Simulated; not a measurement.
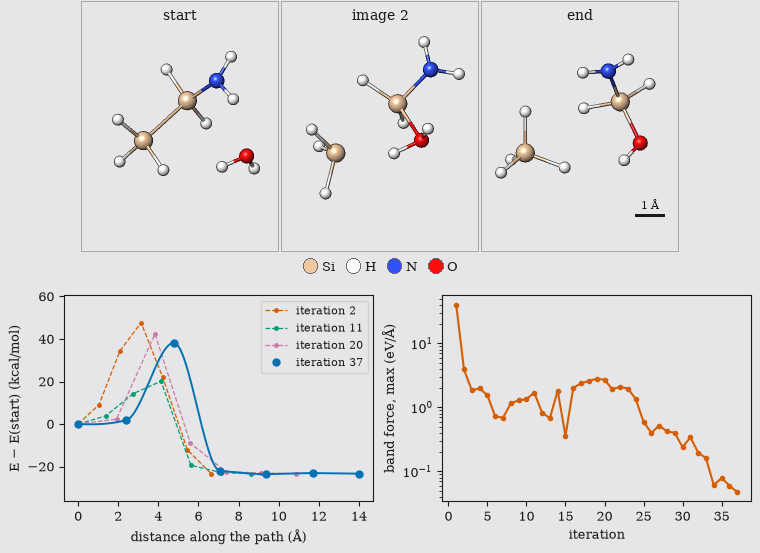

A search for the minimum-energy path of Si₂NH₉O by the nudged elastic band. Images are numbered from 0 (start) to 6 (end). The plot follows the band through its iterations. Style: ball-and-stick. Shown at a tilt.

Method: UKS B3LYP-D4/6-31G* in the program. Run with 5 movable images; climbing image; force threshold 0.05 eV/Å; iteration limit 60; starting path through a guess of the saddle point.

How did the profile develop, and is the result final?

The run is converged, with reservations. The band converged in 37 iterations. The largest component of the band force went from 40 to 0.047 eV/Å. The climbing image converged on the top of the path. Its vibrational analysis gives one imaginary mode (579i cm⁻¹), as a transition state must have. The first iteration put the highest image at 245.1 kcal/mol. Forward barrier 38.2 kcal/mol, backward barrier 61.5 kcal/mol, with image 2 at the top; the reaction energy is −23.3 kcal/mol. Image 4 lies below both ends, at −23.6 kcal/mol, which points to an intermediate minimum that so few images don't resolve.

Cost: 11 min on 2 threads of Arm Neoverse V1, on a shared host, peak memory 0.26 GiB.
